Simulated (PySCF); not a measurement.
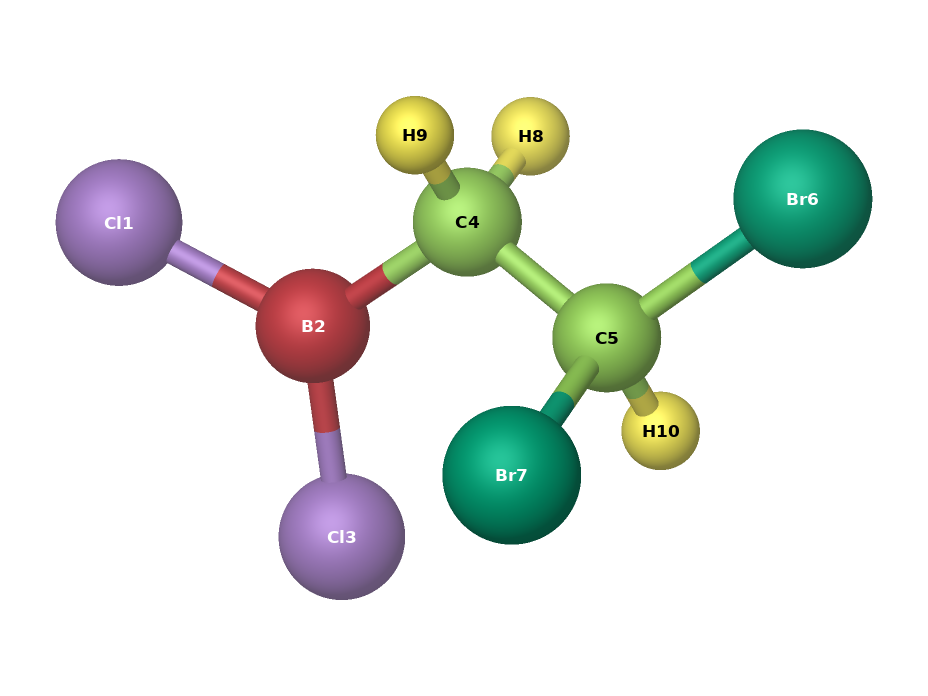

The geometry was computed by an optimisation with GFN2-xTB. No frequency run is at hand to confirm it as a minimum. Properties computed with B3LYP/pcJ-1 (pcSseg-1 on Br) indirect spin-spin coupling, non-relativistic, gas phase (PySCF 2.14.0). Isotopes: 11B, 13C, 1H.

Give the spin–spin coupling constants of these pairs, with the number of bonds between them: B2/C4, B2/H9, B2/C5, B2/H8, B2/H10.

| pair | bonds apart | J (Hz) |
| --- | --- | --- |
| B2, C4 | 1 | 67.7 |
| B2, H9 | 2 | −5.4 |
| B2, C5 | 2 | 0.8 |
| B2, H8 | 2 | −5.1 |
| B2, H10 | 3 | 2.9 |

The geometry is semi-empirical. Around B, Br such bond lengths and angles can be off by a tenth of an ångström or more and by several degrees, and values that hang on the shape move with them.

The PySCF run behind this (10 atoms in its input) took 2 min of wall time on one thread of Arm Neoverse N1, with a peak memory of 1.1 GiB. The host was shared, so the time is rough.
